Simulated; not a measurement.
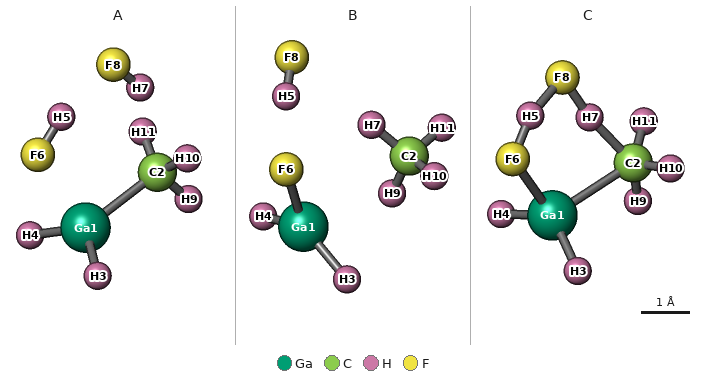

Three geometries of CH₇F₂Ga: a saddle point and the two relaxed ends that it joins, in shuffled order. Style: ball-and-stick. Shown at a tilt. Sticks join atoms that are closer than about 1.2 times the sum of their covalent radii (a little more with hydrogen).

Stationary points at PBE0-D4/def2-TZVP, single-point energies with CAM-B3LYP-D4, BHLYP-D4, B2PLYP (def2-TZVPP where no basis is named). The energies are electronic, without zero-point or thermal terms, and both ends are the relaxed geometries reached downhill from the saddle, with any fragments still in contact.

Identify the saddle point and describe the reaction.

Answer. Frame C is the saddle point. Counted by bonded pieces, A holds CH₅Ga + HF + HF and B holds CH₄ + GaH₂F + HF. From A over the saddle to B, bonds form: Ga1–F6 (2.25 → 2.03 → 1.80 Å), C2–H7 (2.07 → 1.43 → 1.09 Å), H5–F8 (1.59 → 1.25 → 0.94 Å). Bonds break: Ga1–C2 (2.00 → 2.13 → 2.85 Å), H5–F6 (0.95 → 1.05 → 1.61 Å), H7–F8 (0.94 → 1.14 → 2.44 Å). The saddle has one imaginary mode, 905i cm⁻¹. The end B keeps a soft imaginary mode of 26i cm⁻¹, so it isn't quite a minimum. With CAM-B3LYP-D4 the barrier is 31.1 kJ/mol from A and 137.3 kJ/mol from B, and B lies 106.2 kJ/mol below A.

```csv
level,barrier from A (kJ/mol),barrier from B (kJ/mol),B less A (kJ/mol)
CAM-B3LYP-D4,31.1,137.3,−106.2
BHLYP-D4,48.5,159.3,−110.8
B2PLYP,36.6,144.0,−107.4
```

Cost: 12 timed runs behind this (inputs of 11 atoms) needed 1.2 to 68 s of wall time each (median 2 s), on 8 threads of Arm Neoverse V2. For example: BHLYP-D4/def2-TZVPP (3 runs), 1.2 to 1.4 s each; CAM-B3LYP-D4/def2-TZVPP (3 runs), 1.5 to 1.6 s each; PBE0-D4/def2-TZVP vibrational analysis (3 runs), 63 to 68 s each. This isn't a like-for-like benchmark. The hosts were shared, and the program was a development build.
